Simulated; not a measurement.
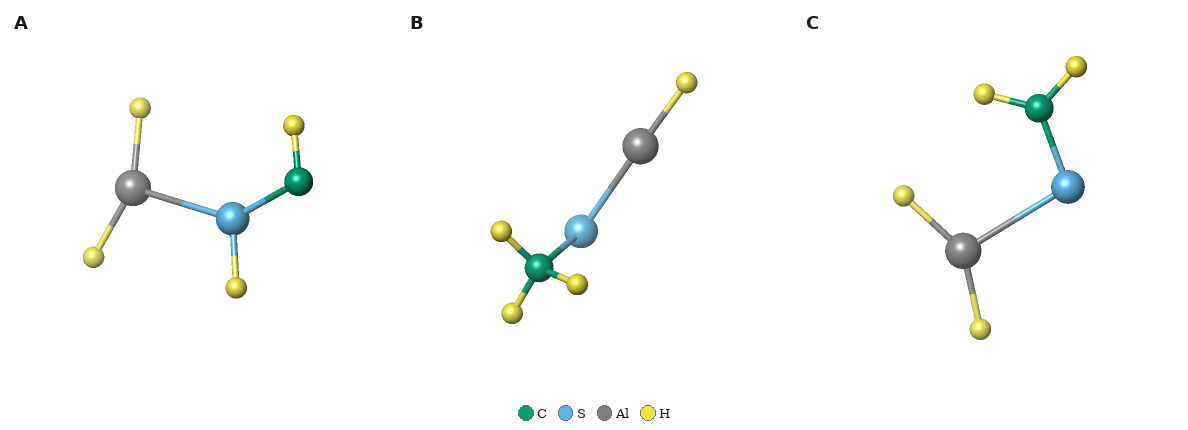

3 stationary structures of one formula. State: charge +1, singlet. Geometries: PBE-D4/def2-SVP. Electronic energies: PBE-D4/def2-SVP, without zero-point energy. No frequency run is at hand to confirm each as a minimum. Each is one conformer, not always the lowest.

Question: Rank them by energy, lowest first.

Answer: B is lowest; C lies 21.7 kcal/mol above it (Cs), A lies 91.4 kcal/mol above it.

Run times: 3 timed runs behind this (inputs of 7 atoms) needed 9.5 to 13 s of wall time each, on 2 threads of Arm Neoverse V2. The hosts were shared, so the times are rough. The program was a development build.
